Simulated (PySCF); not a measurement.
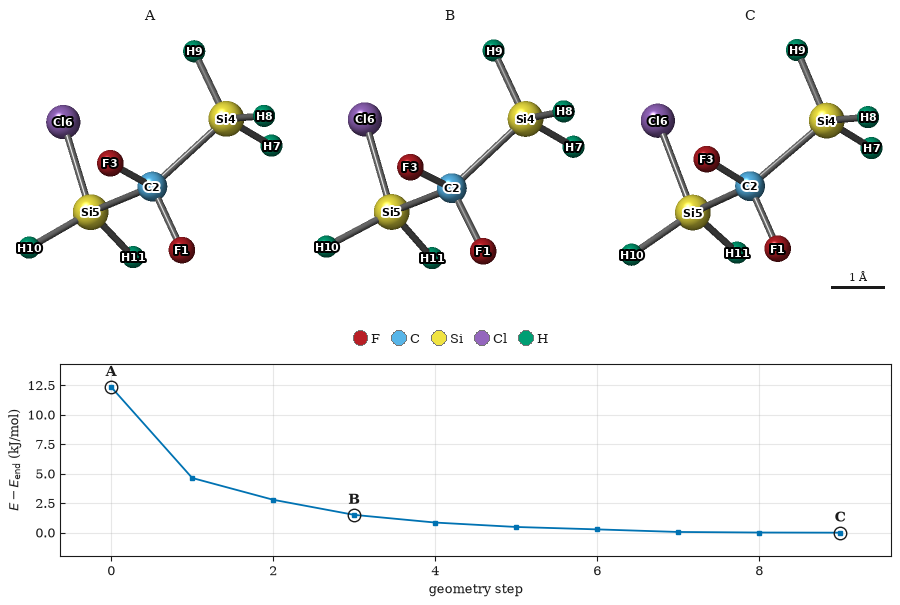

Frames of a relaxation of CH5ClF2Si2, marked on the history of the run. The picture is a ball-and-stick view, seen from a free direction.

The start comes from GFN2-xTB. Its atoms were then displaced at random by about 0.01 Å.

Theory: PBE0-D3(BJ)/def2-SVP geometry optimisation, gas phase (PySCF 2.14.0, density-fitted response routines). 

Q: Describe the path.

A: The atom that moves furthest after the best rigid fit is H10 (0.15 Å). By element the largest moves are H 0.15 Å, Cl 0.12 Å, F 0.11 Å, C 0.07 Å, Si 0.05 Å. Some distances before and after: Si5–Cl6 2.013 → 2.064 Å, Si5–H10 1.444 → 1.486 Å, Si4–H9 1.452 → 1.488 Å, F1–C2 1.410 → 1.380 Å. Among the angles between lasting bonds that change: F1–C2–F3 103.7° → 107.1°, C2–Si5–H11 106.2° → 109.0°, Si4–C2–Si5 121.2° → 118.6°. Over 9 geometry steps the energy falls by 12.3 kJ/mol. From step 0 to 3: H8 moves most (0.09 Å), energy −10.8 kJ/mol. From step 3 to 9: F and H atoms move most (0.18 Å), energy −1.51 kJ/mol.

```csv
step,"E − E(0), kJ/mol"
0,0.00
1,-7.71
2,-9.56
3,-10.84
4,-11.49
5,-11.87
6,-12.07
7,-12.29
8,-12.34
9,-12.35
```

Cost: the PBE0-D3(BJ)/def2-SVP geometry optimisation behind this (11 atoms in its input) took 61 s of wall time on one thread of Arm Neoverse V2, with a peak memory of 0.52 GiB. The host was shared, so the time is rough.
